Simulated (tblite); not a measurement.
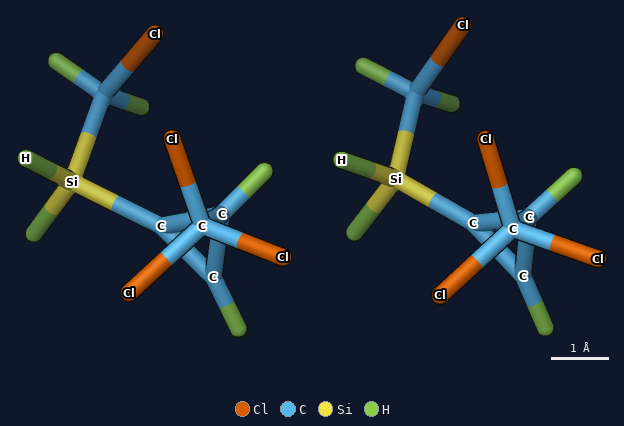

Two geometries of C$_{5}$H$_{6}$Cl$_{4}$Si, drawn at one scale. One is the start of a relaxation, the other its converged end. The picture is a stick view, seen from a free direction.

All numbers below come from GFN2-xTB geometry optimisation, gas phase (tblite 0.8.0). 

**Which geometry has the lower energy?**

The left one is the relaxed one. The energy falls by 15.9 kcal/mol in 51 geometry steps. The atom that moves furthest after the best rigid fit is the Si atom (0.21 Å). Largest moves by element: Si 0.21 Å, Cl 0.19 Å, H 0.16 Å, C 0.10 Å. Some distances before and after: C–Si 1.708 → 1.862 Å, C–C 1.444 → 1.516 Å, C–Si 1.850 → 1.915 Å, C–C 1.426 → 1.487 Å. Bond angles that change, for instance: C–Si–C 115.5° → 105.3°, H–Si–H 105.2° → 114.1°, C–C–C 124.6° → 119.2°.

The GFN2-xTB geometry optimisation behind this (16 atoms in its input) took 1.2 s on one thread of Arm Neoverse N1, with a peak memory of 0.18 GiB. The host was shared with other jobs.
